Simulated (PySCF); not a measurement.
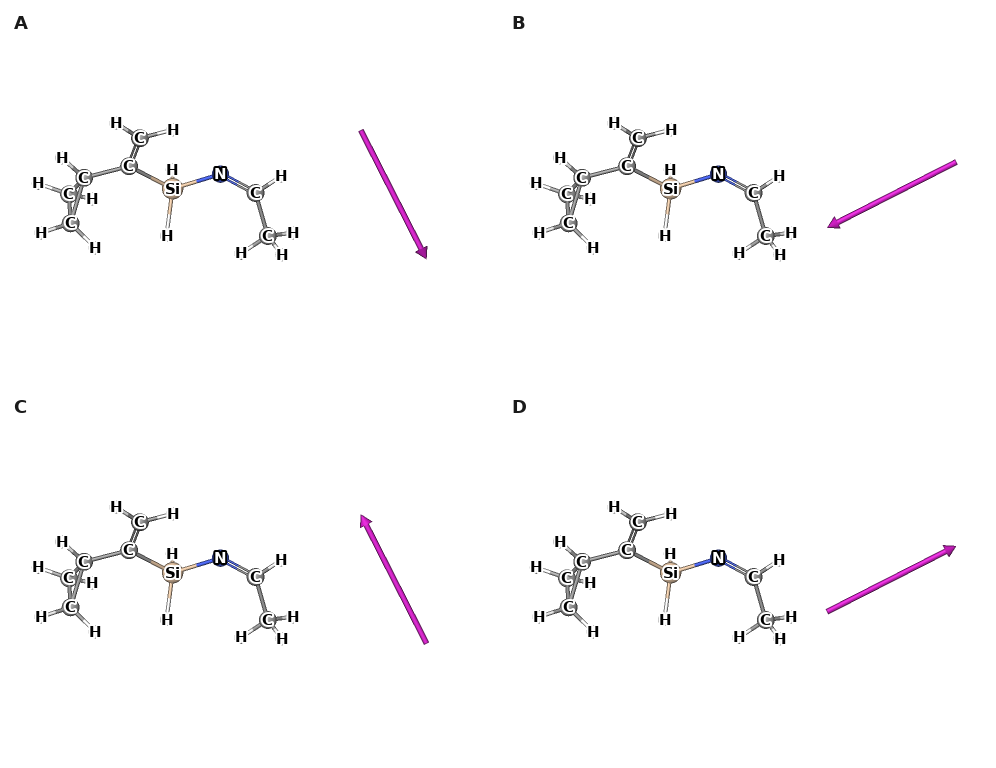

The same molecule four times, each with an arrow. The geometry was computed by an optimisation with PBE0-D3(BJ)/def2-SVP. No frequency run is at hand to confirm it as a minimum. Method: PBE0/pcSseg-1 in acetonitrile (IEF-PCM) (PySCF 2.14.0).

Which arrow points along the dipole moment, from the negative to the positive end?

A. The dipole moment is 2.36 D.

Cost: the PBE0/pcSseg-1 NMR shielding run behind this (22 atoms in its input) needed 37 s on one thread of Arm Neoverse V2, with a peak memory of 1.3 GiB. The host was shared with other jobs, which can slow a run.
